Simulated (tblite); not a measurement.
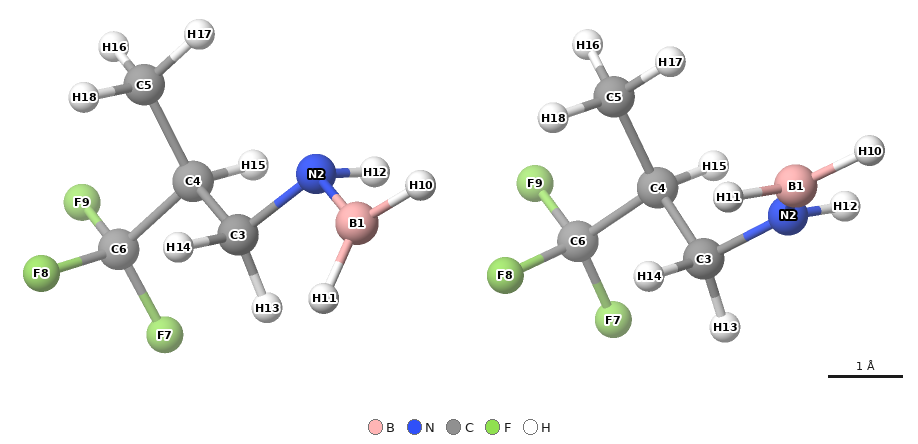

Two geometries of C4H9BF3N, drawn at one scale. One is the start of a relaxation, the other its converged end. Style: ball-and-stick. Shown from a free direction.

Method: GFN2-xTB geometry optimisation, gas phase (tblite). 

### Which of the two is the end point?

The right one is the relaxed one. The largest move after the best rigid fit is that of H11, 1.58 Å. Largest moves by element: H 1.58 Å, N 0.60 Å, B 0.58 Å, C 0.39 Å, F 0.39 Å. Among the contacts that change: B1–N2 1.548 → 1.379 Å, C6–F8 1.390 → 1.340 Å, C6–F7 1.381 → 1.345 Å, C6–F9 1.374 → 1.342 Å. Bond angles that change, for instance: B1–N2–C3 109.9° → 127.3°, B1–N2–H12 105.9° → 120.7°, C3–N2–H12 108.2° → 112.1°. After 102 geometry steps the energy has fallen by 111.5 kJ/mol. Cost: 0.54 s on 1 thread of Arm Neoverse V2, on a shared host.
